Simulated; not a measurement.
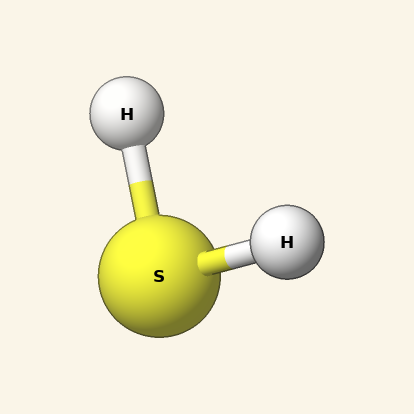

Source: calculation with the program.

The picture shows a molecular structure as a ball-and-stick model. Every bond is drawn as one stick, whatever its order.

Count the atoms of each element.

H₂S, 3 atoms: 2 hydrogen and 1 sulfur.

How many bonds of each kind are drawn?

2 S–H. Sticks follow a distance rule.

The PBE0-D4/def2-TZVP relaxation behind this (3 atoms in its input) needed 0.71 s of wall time on 4 threads of Intel Xeon Platinum 8488C. The host was shared, so the time is rough. The program was a development build.
